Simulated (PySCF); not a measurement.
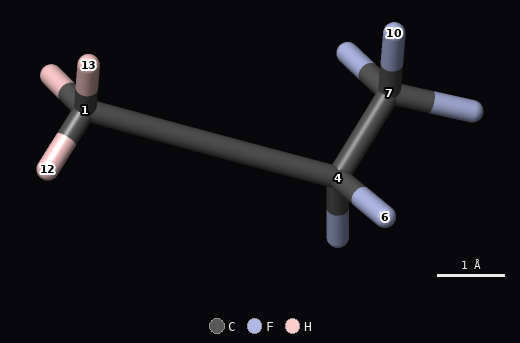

Fig. 1: The structure (stick view, seen at a tilt; atoms are numbered from 1 in the order of the input). Bond lengths as drawn: C–C 1.20 to 1.56 Å, C–F 1.33 to 1.36 Å and C–H 1.09 Å.

# NMR shielding calculation of C₅H₃F₅

System: C₅H₃F₅.
Method: GIAO PBE0/pcSseg-1 NMR shielding, non-relativistic, gas phase (PySCF 2.14.0).

The geometry comes from this level: GFN2-xTB. It belongs to a series of runs on one base structure; here: PBE0/pcSseg-1; guess vsap. Figures and captions count atoms from 1; the log counts them from 0 in places.

## Input file
```
{"job": {"kind": "nmr", "xc": "PBE0", "basis": "pcSseg-1", "pop": true, "scf": {"guess": "vsap"}}, "charge": 0, "multiplicity": 1}
C     -2.695789     0.260740     0.529579
C     -1.352087     0.057830     0.068256
C     -0.226348    -0.110702    -0.311586
C      1.133918    -0.312124    -0.765350
F      1.449590     0.486911    -1.817292
F      1.352568    -1.585351    -1.184612
C      2.136766    -0.007124     0.385217
F      3.401677    -0.178758     0.016133
F      2.003031     1.253674     0.805050
F      1.906495    -0.802388     1.433165
H     -2.804335     1.278477     0.901178
H     -3.394311     0.098988    -0.289834
H     -2.915566    -0.439687     1.333775
```

The first line tells a small driver script what to run in PySCF; the rest is the geometry in Å.

Run as:
```bash
OMP_NUM_THREADS=1 python <driver script> task.json out
```

## What the program printed
```
final grid: 130176 points
cycle   1  E = -690.0478398264  dE = -8.909e-02  |g| = 1.705e+00  |ddm| = 3.163e+00
cycle   2  E = -689.2307140662  dE =  8.171e-01  |g| = 2.810e+00  |ddm| = 3.704e+00
cycle   3  E = -690.6868242832  dE = -1.456e+00  |g| = 4.831e-01  |ddm| = 2.239e+00
cycle   4  E = -690.7265389751  dE = -3.971e-02  |g| = 1.963e-01  |ddm| = 4.240e-01
cycle   5  E = -690.7345440910  dE = -8.005e-03  |g| = 9.398e-02  |ddm| = 1.976e-01
cycle   6  E = -690.7362421679  dE = -1.698e-03  |g| = 8.125e-03  |ddm| = 6.367e-02
cycle   7  E = -690.7362545411  dE = -1.237e-05  |g| = 2.552e-03  |ddm| = 8.017e-03
cycle   8  E = -690.7362558270  dE = -1.286e-06  |g| = 7.912e-04  |ddm| = 2.777e-03
cycle   9  E = -690.7362559279  dE = -1.009e-07  |g| = 1.918e-04  |ddm| = 8.015e-04
cycle  10  E = -690.7362559335  dE = -5.604e-09  |g| = 5.734e-05  |ddm| = 2.039e-04
cycle  11  E = -690.7362559341  dE = -6.016e-10  |g| = 1.933e-05  |ddm| = 7.393e-05
converged SCF energy = -690.7362559341

GIAO shielding tensors (ppm)
atom      isotropic    diamagn.    paramagn.     s11        s22        s33       span
  0 C      182.754     253.914     -71.160    174.731    175.092    198.437     23.706
  1 C       87.102     264.291    -177.189      2.813      6.773    251.720    248.907
  2 C      112.755     263.791    -151.037     27.759     30.983    279.522    251.763
  3 C       74.840     237.528    -162.688     60.765     75.982     87.773     27.009
  4 F      289.236     472.422    -183.186    174.788    336.468    356.453    181.665
  5 F      289.203     472.314    -183.111    174.773    336.396    356.440    181.667
  6 C       58.343     245.514    -187.170     49.989     59.979     65.062     15.073
  7 F      275.914     467.499    -191.586    201.069    271.777    354.895    153.826
  8 F      262.989     474.536    -211.547    187.532    258.556    342.877    155.345
  9 F      263.014     474.427    -211.413    187.557    258.670    342.816    155.260
 10 H       29.483      29.003       0.480     24.280     27.796     36.373     12.093
 11 H       29.497      27.358       2.140     24.280     27.520     36.691     12.411
 12 H       29.482      28.815       0.667     24.290     27.768     36.387     12.097
```

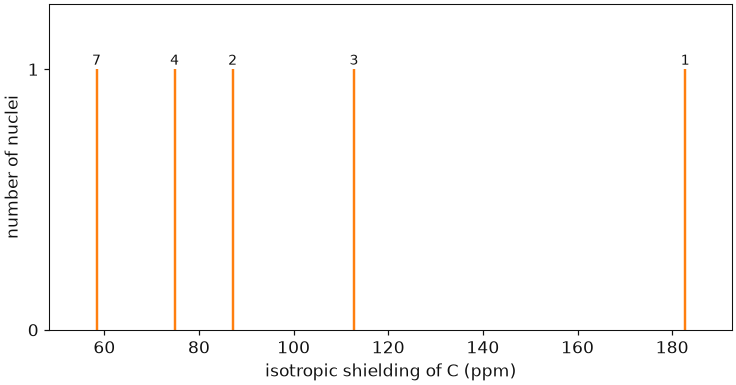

Fig. 2: Isotropic shieldings of the carbon nuclei in this fixed geometry, labelled by atom number; shielding grows to the right, so chemical shift grows to the left. The least shielded is C7 (58.3 ppm), the most shielded C1 (182.8 ppm).

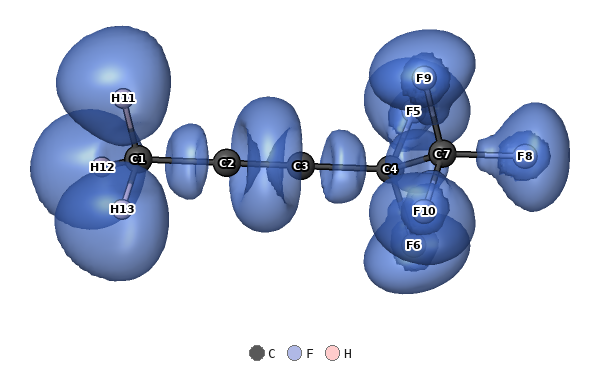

Fig. 3: Isosurface of the electron localisation function at 0.75 (blue), seen from the side. Only the valence region is drawn (cores and ρ < 0.01 e/Å³ removed). Profiles from the grid: C–C (1.20 Å): the ELF peaks at about 0.80 between the atoms; a double or triple bond.

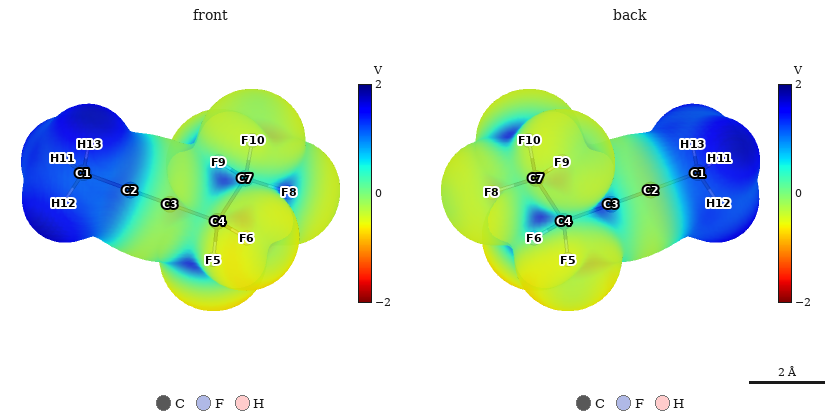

Fig. 4: The molecular electrostatic potential painted on the density surface at 0.004 e/bohr³, seen at a tilt and from behind; the colour scale runs from red (negative) to blue (positive). A positive charge is drawn to the negative regions and a negative charge to the positive ones.

## Summary

| quantity | value |
| --- | --- |
| outcome | converged |
| total energy | −690.736256 hartree |
| HOMO | −8.71 eV |
| LUMO | −0.22 eV |
| dipole moment | 3.83 D |
| isotropic shielding, C | 58.3 to 182.8 ppm |
| isotropic shielding, F | 263.0 to 289.2 ppm |
| isotropic shielding, H | 29.5 ppm |
| hardware | 1 CPU thread, shared host |
| wall time | 94 s |
| peak memory | 1 GiB |

Settings chosen away from the usual ones: PBE0/pcSseg-1; guess vsap.

Hardware used: one thread of Intel Xeon at 2.5 GHz. The machine was shared with other jobs.
